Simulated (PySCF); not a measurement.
**AsO⁺ at other levels of theory**

Aim: see what other levels and later steps give for AsO⁺.

Method: each script names its method and basis; program: PySCF 2.14.0.

3 further runs of the same task are left out: 3 that didn't finish.

**1. Where the work starts**

AsO⁺: 2 atoms, charge 1, spin multiplicity 1.

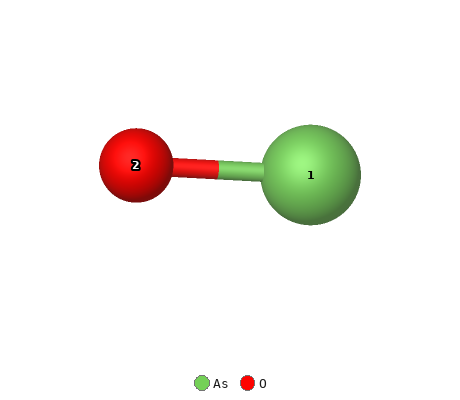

As it starts; arsenic green, oxygen red; atoms are numbered from 1 in the order of the file.

**2. Base script**

Input file input.py:

```python
from pyscf import gto, scf, mp

mol = gto.M(
    atom='As 0 0 0; O 0 0 1.875',
    basis='jorge-dzp',
    charge=1,
    spin=0,
    verbose=4,
)
mf = scf.UHF(mol)
mf = mf.density_fit(auxbasis='def2-universal-jkfit')
mf.kernel()
mp.MP2(mf, frozen=10).kernel()
mf.dip_moment()
print('orbital energies (hartree):', [e[max(0, n-3):n+3].round(4) for e, n in zip(mf.mo_energy, mol.nelec)])
```

The run is started by

```bash
python input.py
```

What it wrote:

```text
PySCF version 2.14.0

[INPUT] verbose = 4
[INPUT] num. atoms = 2
[INPUT] num. electrons = 40
[INPUT] charge = 1
[INPUT] spin (= nelec alpha-beta = 2S) = 0
[INPUT] symmetry False subgroup None
[INPUT] Mole.unit = angstrom
[INPUT] Symbol           X                Y                Z      unit          X                Y                Z       unit  Magmom
[INPUT]  1 As     0.000000000000   0.000000000000   0.000000000000 AA    0.000000000000   0.000000000000   0.000000000000 Bohr   0.0
[INPUT]  2 O      0.000000000000   0.000000000000   1.875000000000 AA    0.000000000000   0.000000000000   3.543236483559 Bohr   0.0

nuclear repulsion = 74.508151297536
number of shells = 24
number of NR pGTOs = 112
number of NR cGTOs = 58
basis = jorge-dzp
ecp = {}

******** <class 'pyscf.df.df_jk.DFUHF'> ********
method = DFUHF
initial guess = minao
damping factor = 0
level_shift factor = 0
DIIS = <class 'pyscf.scf.diis.CDIIS'>
diis_start_cycle = 1
diis_space = 8
diis_damp = 0
SCF conv_tol = 1e-09
SCF conv_tol_grad = None
SCF max_cycles = 50
direct_scf = False
number electrons alpha = 20  beta = 20
Set gradient conv threshold to 3.16228e-05
******** <class 'pyscf.df.df.DF'> ********
auxbasis = def2-universal-jkfit
init E= -2305.06674832729
[... the frontier-level lines of each cycle are left out ...]
cycle= 1 E= -2308.25086488026  delta_E= -3.18  |g|= 0.922  |ddm|= 1.29
cycle= 2 E= -2306.62090546132  delta_E= 1.63  |g|= 1.91  |ddm|= 1.91
cycle= 3 E= -2308.48550299982  delta_E= -1.86  |g|= 0.311  |ddm|= 1.51
cycle= 4 E= -2308.53347967482  delta_E= -0.048  |g|= 0.0488  |ddm|= 0.229
cycle= 5 E= -2308.53413379151  delta_E= -0.000654  |g|= 0.0144  |ddm|= 0.046
cycle= 6 E= -2308.53434503537  delta_E= -0.000211  |g|= 0.00587  |ddm|= 0.0214
cycle= 7 E= -2308.53445206027  delta_E= -0.000107  |g|= 0.00566  |ddm|= 0.0169
cycle= 8 E= -2308.53455304475  delta_E= -0.000101  |g|= 0.00266  |ddm|= 0.0268
cycle= 9 E= -2308.5345672215  delta_E= -1.42e-05  |g|= 0.000381  |ddm|= 0.0121
cycle= 10 E= -2308.53456775318  delta_E= -5.32e-07  |g|= 0.000385  |ddm|= 0.00147
cycle= 11 E= -2308.53456756573  delta_E= 1.87e-07  |g|= 0.000348  |ddm|= 0.000323
cycle= 12 E= -2308.5345668667  delta_E= 6.99e-07  |g|= 0.000123  |ddm|= 0.00233
cycle= 13 E= -2308.53456690262  delta_E= -3.59e-08  |g|= 0.000108  |ddm|= 0.000345
cycle= 14 E= -2308.53456699211  delta_E= -8.95e-08  |g|= 8.01e-05  |ddm|= 0.000798
cycle= 15 E= -2308.53456708123  delta_E= -8.91e-08  |g|= 2.81e-05  |ddm|= 0.0016
cycle= 16 E= -2308.5345670844  delta_E= -3.17e-09  |g|= 7.31e-06  |ddm|= 0.000328
cycle= 17 E= -2308.53456708448  delta_E= -8.41e-11  |g|= 2.07e-06  |ddm|= 2.67e-05
Extra cycle  E= -2308.53456708449  delta_E= -9.09e-12  |g|= 1.68e-06  |ddm|= 4.37e-06
converged SCF energy = -2308.53456708449  <S^2> = 9.9191766e-12  2S+1 = 1

******** <class 'pyscf.mp.dfump2.DFUMP2'> ********
nocc = (np.int64(10), np.int64(10)), nmo = (48, 48)
frozen orbitals 10
E(DFUMP2) = -2309.17716675437  E_corr = -0.642599669878536
E(SCS-DFUMP2) = -2309.1211316575  E_corr = -0.586564573007344
E_corr(same-spin) = -0.212948112515652
E_corr(oppo-spin) = -0.429651557362883

WARN: System has nonzero charge 1; the dipole moment is origin-dependent.
Location of origin: [0. 0. 0.]

Dipole moment(X, Y, Z, Debye): -0.00000,  0.00000, -3.09232
orbital energies (hartree): [array([-0.7588, -0.7257, -0.7257, -0.3278, -0.3278, -0.1504]), array([-0.7588, -0.7257, -0.7257, -0.3278, -0.3278, -0.1504])]
```

Run time: 1.8 s. Hardware: 1 thread, shared host.

Base result: E(SCF) = -2308.534567 Eh, E(MP2) − E(SCF) = -0.64260 Eh.

The bond length is a typed value, not an optimised one. The dipole of an ion depends on the origin.

**3. ROHF**

Edit 1 changes SCF type: UHF → ROHF.

Input file input.py:

```python
from pyscf import gto, scf, mp

mol = gto.M(
    atom='As 0 0 0; O 0 0 1.875',
    basis='jorge-dzp',
    charge=1,
    spin=0,
    verbose=4,
)
mf = scf.ROHF(mol)
mf = mf.density_fit(auxbasis='def2-universal-jkfit')
mf.kernel()
mp.MP2(mf, frozen=10).kernel()
mf.dip_moment()
print('orbital energies (hartree):', mf.mo_energy[..., max(0, mol.nelec[1]-3):mol.nelec[0]+3].round(4))
```

The run is started by

```bash
python input.py
```

What it wrote:

```text
[... 20 set-up lines left out, the same as in an earlier log ...]
******** <class 'pyscf.df.df_jk.DFROHF'> ********
method = DFROHF
[... 11 set-up lines left out, the same as in an earlier log ...]
num. doubly occ = 20  num. singly occ = 0
[... 3 set-up lines left out, the same as in an earlier log ...]
init E= -2305.10335560744
  HOMO = -0.436551370034239  LUMO = -0.128073622181994  gap/eV = 8.39411
cycle= 1 E= -2308.26325713193  delta_E= -3.16  |g|= 1.29  |ddm|=  1.3
  HOMO = -0.571264097634023  LUMO = -0.300415322694799  gap/eV = 7.37017
cycle= 2 E= -2306.7287072886  delta_E= 1.53  |g|= 2.64  |ddm|= 1.86
  HOMO = -0.747545622742033  LUMO = -0.365226102320967  gap/eV = 10.40344
cycle= 3 E= -2308.48676660738  delta_E= -1.76  |g|= 0.436  |ddm|= 1.46
  HOMO = -0.702265799467512  LUMO = -0.335208714023488  gap/eV = 9.98813
cycle= 4 E= -2308.5334380769  delta_E= -0.0467  |g|= 0.0682  |ddm|= 0.227
  HOMO = -0.723291365569127  LUMO = -0.329871178696413  gap/eV = 10.70551
cycle= 5 E= -2308.5341026233  delta_E= -0.000665  |g|= 0.0199  |ddm|= 0.0452
  HOMO = -0.724700293836369  LUMO = -0.327699279063119  gap/eV = 10.80295
cycle= 6 E= -2308.53432472962  delta_E= -0.000222  |g|= 0.00872  |ddm|= 0.0219
  HOMO = -0.725204449156904  LUMO = -0.327663220680011  gap/eV = 10.81765
cycle= 7 E= -2308.53444358742  delta_E= -0.000119  |g|= 0.00836  |ddm|= 0.018
  HOMO = -0.725592448970681  LUMO = -0.328051482609143  gap/eV = 10.81764
cycle= 8 E= -2308.5345547783  delta_E= -0.000111  |g|= 0.00341  |ddm|= 0.0289
  HOMO = -0.725668514346532  LUMO = -0.327804285166036  gap/eV = 10.82644
cycle= 9 E= -2308.53456697456  delta_E= -1.22e-05  |g|= 0.000364  |ddm|= 0.0115
  HOMO = -0.725732271353519  LUMO = -0.32777470700138  gap/eV = 10.82898
cycle= 10 E= -2308.53456708156  delta_E= -1.07e-07  |g|= 0.000115  |ddm|= 0.00117
  HOMO = -0.725740473777758  LUMO = -0.327781910096594  gap/eV = 10.82900
cycle= 11 E= -2308.53456708447  delta_E= -2.92e-09  |g|= 9.02e-06  |ddm|= 7.23e-05
  HOMO = -0.725740626433251  LUMO = -0.327780884732501  gap/eV = 10.82904
cycle= 12 E= -2308.5345670845  delta_E= -2.32e-11  |g|= 9.39e-07  |ddm|= 7.48e-06
  HOMO = -0.725740824802362  LUMO = -0.327780940092452  gap/eV = 10.82904
Extra cycle  E= -2308.53456708449  delta_E= 6.82e-12  |g|= 6.7e-07  |ddm|= 1.07e-06
converged SCF energy = -2308.53456708449

WARN: RMP2 method does not support ROHF method. ROHF object is converted to UHF object and UMP2 method is called.

******** <class 'pyscf.mp.dfump2.DFUMP2'> ********
nocc = (np.int64(10), np.int64(10)), nmo = (48, 48)
frozen orbitals 10
E(DFUMP2) = -2309.17716730638  E_corr = -0.642600221888017
E(SCS-DFUMP2) = -2309.12113216485  E_corr = -0.586565080356157
E_corr(same-spin) = -0.212948291433996
E_corr(oppo-spin) = -0.429651930454021

WARN: System has nonzero charge 1; the dipole moment is origin-dependent.
Location of origin: [0. 0. 0.]

Dipole moment(X, Y, Z, Debye):  0.00000, -0.00000, -3.09233
orbital energies (hartree): [-0.7588 -0.7257 -0.7257 -0.3278 -0.3278 -0.1504]
```

Run time: 1.7 s. Hardware: 1 thread, shared host.

Outcome: E(SCF) = -2308.534567 Eh (no change), 12 cycles, E(MP2) − E(SCF) = -0.64260 Eh.

**4. Stability test**

Edit 2 changes step after the SCF: mp2 → stability.

input.py: that of step 2 with these lines changed.

```diff
@@ -1,2 +1,2 @@
-from pyscf import gto, scf, mp
+from pyscf import gto, scf
 
@@ -12,3 +12,3 @@
 mf.kernel()
-mp.MP2(mf, frozen=10).kernel()
+mf.stability(internal=True, external=True)
 mf.dip_moment()
```

The run is started by

```bash
python input.py
```

What it wrote:

```text
[... 37 set-up lines left out, the same as in an earlier log ...]
init E= -2305.06674832729
[... the frontier-level lines of each cycle are left out ...]
cycle= 1 E= -2308.25086488026  delta_E= -3.18  |g|= 0.922  |ddm|= 1.29
cycle= 2 E= -2306.62090546132  delta_E= 1.63  |g|= 1.91  |ddm|= 1.91
cycle= 3 E= -2308.48550299982  delta_E= -1.86  |g|= 0.311  |ddm|= 1.51
cycle= 4 E= -2308.53347967482  delta_E= -0.048  |g|= 0.0488  |ddm|= 0.229
cycle= 5 E= -2308.53413379151  delta_E= -0.000654  |g|= 0.0144  |ddm|= 0.046
cycle= 6 E= -2308.53434503537  delta_E= -0.000211  |g|= 0.00587  |ddm|= 0.0214
cycle= 7 E= -2308.53445206027  delta_E= -0.000107  |g|= 0.00566  |ddm|= 0.0169
cycle= 8 E= -2308.53455304475  delta_E= -0.000101  |g|= 0.00266  |ddm|= 0.0268
cycle= 9 E= -2308.5345672215  delta_E= -1.42e-05  |g|= 0.000381  |ddm|= 0.0121
cycle= 10 E= -2308.53456775318  delta_E= -5.32e-07  |g|= 0.000385  |ddm|= 0.00147
cycle= 11 E= -2308.53456756573  delta_E= 1.87e-07  |g|= 0.000348  |ddm|= 0.000323
cycle= 12 E= -2308.5345668667  delta_E= 6.99e-07  |g|= 0.000123  |ddm|= 0.00233
cycle= 13 E= -2308.53456690262  delta_E= -3.59e-08  |g|= 0.000108  |ddm|= 0.000345
cycle= 14 E= -2308.53456699211  delta_E= -8.95e-08  |g|= 8.01e-05  |ddm|= 0.000798
cycle= 15 E= -2308.53456708123  delta_E= -8.91e-08  |g|= 2.81e-05  |ddm|= 0.0016
cycle= 16 E= -2308.5345670844  delta_E= -3.17e-09  |g|= 7.31e-06  |ddm|= 0.000328
cycle= 17 E= -2308.53456708448  delta_E= -8.41e-11  |g|= 2.07e-06  |ddm|= 2.67e-05
Extra cycle  E= -2308.53456708449  delta_E= -9.09e-12  |g|= 1.68e-06  |ddm|= 4.37e-06
converged SCF energy = -2308.53456708449  <S^2> = 9.9191766e-12  2S+1 = 1
uhf_internal: lowest eigs of H = [-0.25924356 -0.15078245 -0.1507464 ]
<class 'pyscf.df.df_jk.DFUHF'> wavefunction has an internal instability
uhf_real2complex: lowest eigs of H = [-0.02107645 -0.02107518  0.04238974]
<class 'pyscf.df.df_jk.DFUHF'> wavefunction has an real -> complex instability
uhf_external: lowest eigs of H = [-0.1296218  -0.07538889 -0.07538664]
<class 'pyscf.df.df_jk.DFUHF'> wavefunction has an UHF/UKS -> GHF/GKS instability

WARN: System has nonzero charge 1; the dipole moment is origin-dependent.
Location of origin: [0. 0. 0.]

Dipole moment(X, Y, Z, Debye): -0.00000,  0.00000, -3.09232
orbital energies (hartree): [array([-0.7588, -0.7257, -0.7257, -0.3278, -0.3278, -0.1504]), array([-0.7588, -0.7257, -0.7257, -0.3278, -0.3278, -0.1504])]
```

Run time: 12 s. Hardware: 1 thread, shared host.

This run: E(SCF) = -2308.534567 Eh (no change), internal unstable; real -> complex unstable; UHF/UKS -> GHF/GKS unstable.

A lower solution of the same kind exists, so this energy is an upper bound.

**5. Frozen orbitals none**

Edit 3 changes frozen orbitals: 10 → none.

input.py: that of step 2 with these lines changed.

```diff
@@ -12,3 +12,3 @@
 mf.kernel()
-mp.MP2(mf, frozen=10).kernel()
+mp.MP2(mf).kernel()
 mf.dip_moment()
```

The run is started by

```bash
python input.py
```

What it wrote:

```text
[... 37 set-up lines left out, the same as in an earlier log ...]
init E= -2305.06674832729
[... the frontier-level lines of each cycle are left out ...]
cycle= 1 E= -2308.25086488026  delta_E= -3.18  |g|= 0.922  |ddm|= 1.29
cycle= 2 E= -2306.62090546132  delta_E= 1.63  |g|= 1.91  |ddm|= 1.91
cycle= 3 E= -2308.48550299982  delta_E= -1.86  |g|= 0.311  |ddm|= 1.51
cycle= 4 E= -2308.53347967482  delta_E= -0.048  |g|= 0.0488  |ddm|= 0.229
cycle= 5 E= -2308.53413379151  delta_E= -0.000654  |g|= 0.0144  |ddm|= 0.046
cycle= 6 E= -2308.53434503537  delta_E= -0.000211  |g|= 0.00587  |ddm|= 0.0214
cycle= 7 E= -2308.53445206027  delta_E= -0.000107  |g|= 0.00566  |ddm|= 0.0169
cycle= 8 E= -2308.53455304475  delta_E= -0.000101  |g|= 0.00266  |ddm|= 0.0268
cycle= 9 E= -2308.5345672215  delta_E= -1.42e-05  |g|= 0.000381  |ddm|= 0.0121
cycle= 10 E= -2308.53456775318  delta_E= -5.32e-07  |g|= 0.000385  |ddm|= 0.00147
cycle= 11 E= -2308.53456756573  delta_E= 1.87e-07  |g|= 0.000348  |ddm|= 0.000323
cycle= 12 E= -2308.5345668667  delta_E= 6.99e-07  |g|= 0.000123  |ddm|= 0.00233
cycle= 13 E= -2308.53456690262  delta_E= -3.59e-08  |g|= 0.000108  |ddm|= 0.000345
cycle= 14 E= -2308.53456699211  delta_E= -8.95e-08  |g|= 8.01e-05  |ddm|= 0.000798
cycle= 15 E= -2308.53456708123  delta_E= -8.91e-08  |g|= 2.81e-05  |ddm|= 0.0016
cycle= 16 E= -2308.5345670844  delta_E= -3.17e-09  |g|= 7.31e-06  |ddm|= 0.000328
cycle= 17 E= -2308.53456708448  delta_E= -8.41e-11  |g|= 2.07e-06  |ddm|= 2.67e-05
Extra cycle  E= -2308.53456708449  delta_E= -9.09e-12  |g|= 1.68e-06  |ddm|= 4.37e-06
converged SCF energy = -2308.53456708449  <S^2> = 9.9191766e-12  2S+1 = 1

******** <class 'pyscf.mp.dfump2.DFUMP2'> ********
nocc = (np.int64(20), np.int64(20)), nmo = (58, 58)
E(DFUMP2) = -2309.46983483561  E_corr = -0.93526775112419
E(SCS-DFUMP2) = -2309.39734407631  E_corr = -0.862776991820373
E_corr(same-spin) = -0.299474203302294
E_corr(oppo-spin) = -0.635793547821896

WARN: System has nonzero charge 1; the dipole moment is origin-dependent.
Location of origin: [0. 0. 0.]

Dipole moment(X, Y, Z, Debye): -0.00000,  0.00000, -3.09232
orbital energies (hartree): [array([-0.7588, -0.7257, -0.7257, -0.3278, -0.3278, -0.1504]), array([-0.7588, -0.7257, -0.7257, -0.3278, -0.3278, -0.1504])]
```

Wall time 1.9 s (1 thread, shared host).

Outcome: E(SCF) = -2308.534567 Eh (no change), E(MP2) − E(SCF) = -0.93527 Eh.

(Continued in part 2 of 4.)
